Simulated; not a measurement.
# C13O slab: levels of theory, part 2 of 3

Aim: for C13O slab, compare levels of theory; the runs are relaxing the atoms and phonons.

DFT PBE+D3(BJ), scalar-relativistic, plane waves, PAW, and further levels as typed in the inputs. Earlier steps stand in the parts before.

### Step 3. Phonons

It takes the final geometry of step 2.

File input.yaml:

```yaml
crystal:
  lattice:
    - [3.69, 2.1304224933, 0.0]
    - [-3.69, 2.1304224933, 0.0]
    - [0.0, 0.0, 21.35]
  atoms:
    - { symbol: C, position: [0.0, 0.0, 0.5784543326] }
    - { symbol: C, position: [0.3333333333, 0.3333333333, 0.5784543326] }
    - { symbol: C, position: [0.0, 0.0, 0.4215456674] }
    - { symbol: C, position: [0.3333333333, 0.0, 0.4215456674] }
    - { symbol: C, position: [0.3333333333, 0.6666666667, 0.5784543326] }
    - { symbol: C, position: [0.6666666667, 1.0, 0.5784543326] }
    - { symbol: C, position: [0.3333333333, 0.6666666667, 0.4215456674] }
    - { symbol: C, position: [0.6666666667, 0.6666666667, 0.4215456674] }
    - { symbol: C, position: [0.6666666667, 0.3333333333, 0.5784543326] }
    - { symbol: C, position: [1.0, 0.6666666667, 0.5784543326] }
    - { symbol: C, position: [0.6666666667, 0.3333333333, 0.4215456674] }
    - { symbol: C, position: [1.0, 0.3333333333, 0.4215456674] }
    - { symbol: C, position: [0.0732103541, 0.2618545816, 0.7252454307] }
    - { symbol: O, position: [0.2032530316, 0.1310274235, 0.7534668407] }
scf:
  occupations: { method: gaussian, width: 0.05 }
output: {}
hamiltonian:
  xc: pbe
  dispersion: d3bj
kpoints:
  mp_grid: { grid: [6, 6, 1] }
efield:
  axis: 3
  dipole_correction: true
phonons:
  method: fd
  supercell: [1, 1, 1]
  amplitude: 0.015
  rigid_motions: translations
  displaced_sites: [12, 13]
```

The run is started by

```bash
$ dft run input.yaml --threads 8 --pin off --max-ram 12288MiB --backend cpu --events-out ev --progress --plain --runs-dir out
```

What it wrote, shortened:

```text
Warning: RAYON_NUM_THREADS=8 ignored (pool sized by the plan → 8); use --threads N
[...]
Pseudopotentials: kind: paw
Pseudopotential: C, paw, valence charge 4, recommended cutoff 420 eV (normal), C.paw
Pseudopotential: O, paw, valence charge 6, recommended cutoff 420 eV (normal), O.paw
Functional definition: PBE
[...]
Crystal: 14 atoms, lattice volume = 335.676 Å³
Basis set: ecut = 420 eV, 6545 PW (Γ), exchange–correlation on 60×60×288 points (8 copies of the dense FFT grid, shifted against one another)
[...]
WARN: the harmonic batch is taken at displacements of 0.0075 Å and a dr2 threshold of 5.6e-10 eV from here on, in place of the typed 0.015 Å and 1.0e-9 eV, a step that its levels, its solves or its constants may not bear out (scf.occupations.method, Limitations); of what is allowed (1 % [...]
  transpose residual: 1.5e-3 eV/Å²
  largest component of a force at the reference: 3.2e-3 eV/Å on a named site, 2.8e-2 eV/Å on a site at rest
  frequencies among the named sites at Γ of the cell (cm⁻¹): 15.55 17.53 48.10 70.21 107.47 2116.50
  unstable modes among the named sites: 0
  frequencies as built, with no sum rule (cm⁻¹): 16.09 17.77 48.21 70.41 107.48 2116.50
  zero-point energy: 0.147253 eV/cell   skipped modes (ω ≤ 0): 0
  not written: the harmonic force-constant file, the file of eigenvectors (these modes' are written with the force constants), the density of states and the dispersion, which are of every site
```

Wall time 2.7 min (8 threads of Arm Neoverse V2, shared host); peak memory 1 GiB.

### Step 4. Relaxing the atoms: PBE

Against the reference cell of the series, 1 atom is moved.

Changes to input.yaml since step 3:

```diff
@@ -18,10 +18,10 @@
     - { symbol: C, position: [1.0, 0.3333333333, 0.4215456674] }
-    - { symbol: C, position: [0.0732103541, 0.2618545816, 0.7252454307] }
-    - { symbol: O, position: [0.2032530316, 0.1310274235, 0.7534668407] }
+    - { symbol: C, position: [0.2816482473, 0.0892363232, 0.7274004684] }
+    - { symbol: O, position: [0.4105691057, -0.0772357724, 0.7259953162] }
 scf:
   occupations: { method: gaussian, width: 0.05 }
-output: {}
+output:
+  forces: true
 hamiltonian:
   xc: pbe
-  dispersion: d3bj
 kpoints:
@@ -31,7 +31,5 @@
   dipole_correction: true
-phonons:
-  method: fd
-  supercell: [1, 1, 1]
-  amplitude: 0.015
-  rigid_motions: translations
-  displaced_sites: [12, 13]
+relax:
+  f_tol: 0.004
+  max_steps: 50
+  constraints: [{ sites: [0, 1, 2, 3, 4, 5, 6, 7, 8, 9, 10, 11] }]
```

The run is started by

```bash
$ dft run input.yaml --threads 8 --pin off --max-ram 12288MiB --backend cpu --events-out ev --progress --plain --runs-dir out
```

What it wrote, shortened:

```text
Warning: RAYON_NUM_THREADS=8 ignored (pool sized by the plan → 8); use --threads N
[...]
[... 4 set-up lines as earlier in the session ...]
[...]
Crystal: 14 atoms, lattice volume = 335.676 Å³
[...]
    - { symbol: C, position: [0.6666666667, 0.6666666667, 0.4215456674] }
    - { symbol: C, position: [0.6666666667, 0.33333333330000003, 0.5784543326] }
    - { symbol: C, position: [1.0, 0.6666666667, 0.5784543326] }
    - { symbol: C, position: [0.6666666667, 0.33333333330000003, 0.4215456674] }
    - { symbol: C, position: [1.0000000000000002, 0.3333333333, 0.4215456674] }
    - { symbol: C, position: [0.20343002159364296, 0.11269856699608241, 0.7905445449237832] }
    - { symbol: O, position: [0.3176981101855437, -0.0009290987632654957, 0.7548184645787156] }
```

It took 68 s on 8 threads of Arm Neoverse V2, shared host; peak memory 0.95 GiB.

Relaxation path:

```csv
step,E - E(step 1) (eV/cell),largest force component (eV/Å)
1,0.0000,5.4908
2,-0.1329,0.2787
3,-0.1459,0.0694
4,-0.1455,1.3013
5,-0.1494,0.0361
6,-0.1522,0.4804
7,-0.1519,1.1746
8,-0.1558,0.2654
9,-0.1590,0.1721
10,-0.1633,0.1235
11,-0.1420,1.8863
12,-0.1658,0.1392
13,-0.1667,0.4879
14,-0.1700,0.0184
15,-0.1700,0.0190
16,-0.1709,0.0062
17,-0.1713,0.1505
18,-0.1714,0.1592
19,-0.1716,0.0044
20,-0.1716,0.0052
21,-0.1717,0.0331
22,-0.1717,0.0043
23,-0.1717,0.0047
24,-0.1717,0.0042
25,-0.1717,0.0060
26,-0.1717,0.0768
27,-0.1717,0.0188
28,-0.1717,0.0157
29,-0.1718,0.0065
30,-0.1717,0.0521
31,-0.1718,0.0065
32,-0.1716,0.0953
33,-0.1718,0.0110
34,-0.1718,0.0073
35,-0.1717,0.0105
36,-0.1718,0.0073
37,-0.1717,0.0150
38,-0.1718,0.0003
39,-0.1718,0.0014
```

Step 1 is the start. Steps 4, 7, 11, 26, 30, 32, 35, 37 were tried and not accepted.

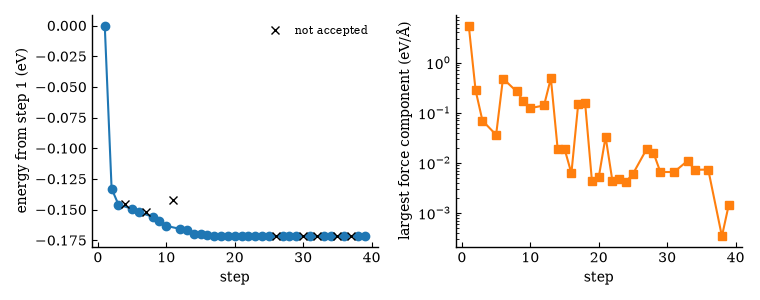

Energy and largest force along the relaxation.

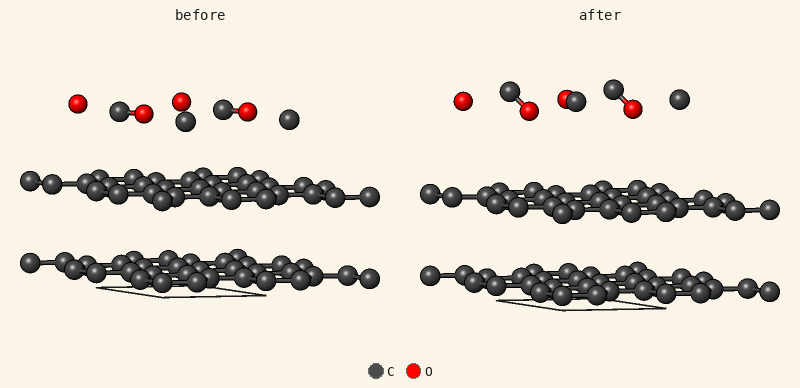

The structure before (left) and after (right) the relaxation, drawn at the same scale.

### Step 5. Relaxing the atoms: LDA

Against the reference cell of the series, 1 atom is moved.

Changes to input.yaml since step 4:

```diff
@@ -25,3 +25,3 @@
 hamiltonian:
-  xc: pbe
+  xc: lda
 kpoints:
```

The run is started by

```bash
$ dft run input.yaml --threads 8 --pin off --max-ram 12288MiB --backend cpu --events-out ev --progress --plain --runs-dir out
```

What it wrote, shortened:

```text
Warning: RAYON_NUM_THREADS=8 ignored (pool sized by the plan → 8); use --threads N
[...]
[... 3 set-up lines as earlier in the session ...]
Functional definition: SPW92
[...]
Crystal: 14 atoms, lattice volume = 335.676 Å³
Basis set: ecut = 420 eV, 6545 PW (Γ)
[...]
    - { symbol: C, position: [0.6666666667, 0.6666666667, 0.4215456674] }
    - { symbol: C, position: [0.6666666667, 0.33333333330000003, 0.5784543326] }
    - { symbol: C, position: [1.0, 0.6666666667, 0.5784543326] }
    - { symbol: C, position: [0.6666666667, 0.33333333330000003, 0.4215456674] }
    - { symbol: C, position: [1.0000000000000002, 0.3333333333, 0.4215456674] }
    - { symbol: C, position: [0.07857523424321707, 0.26075524699848496, 0.7138868868810772] }
    - { symbol: O, position: [0.21099474108472482, 0.12995042569570647, 0.7406753491450104] }
```

Run time: 48 s. Hardware: 8 threads of Arm Neoverse V2, shared host; peak memory 0.9 GiB.

The steps of the relaxation:

```
step  energy from step 1 (eV/cell)  largest force component (eV/Å)
   1                        0.0000                          4.4070
   2                       -0.0455                          2.5336
   3                        0.0442                          4.5523
   4                       -0.0777                          0.0384
   5                       -0.0783                          0.0219
   6                       -0.0797                          0.2227
   7                       -0.0818                          0.0647
   8                       -0.0836                          0.0473
   9                       -0.0832                          0.6771
  10                       -0.0842                          0.2647
  11                       -0.0857                          0.0236
  12                       -0.0857                          0.0220
  13                       -0.0873                          0.0861
  14                       -0.0888                          0.3597
  15                       -0.0887                          0.5881
  16                       -0.0888                          0.3596
  17                       -0.0887                          0.5926
  18                       -0.0903                          0.0333
  19                       -0.0909                          0.1212
  20                       -0.0903                          0.4842
  21                       -0.0914                          0.0085
  22                       -0.0918                          0.0516
  23                       -0.0919                          0.0146
  24                       -0.0919                          0.0196
  25                       -0.0919                          0.0146
  26                       -0.0919                          0.0191
  27                       -0.0919                          0.0083
  28                       -0.0919                          0.0002
```

Step 1 is the start. Steps 3, 9, 15, 17, 20, 24, 26 were tried and not accepted.

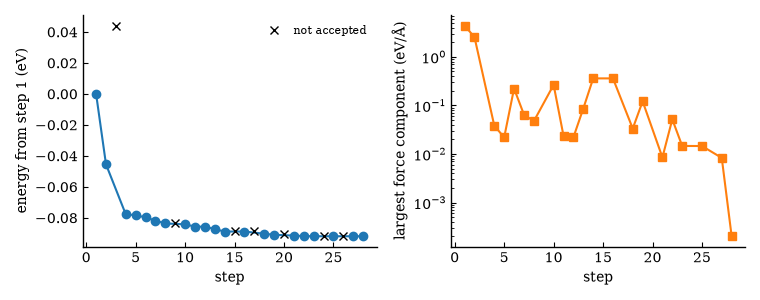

Energy and largest force along the relaxation.

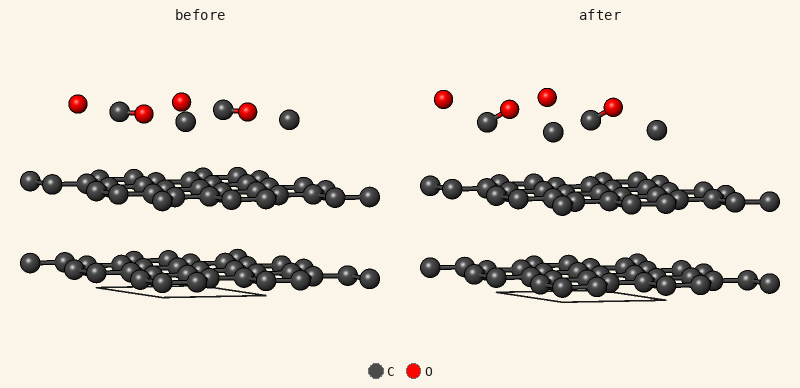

Before and after, at one scale.

[end of part 2 of 3]
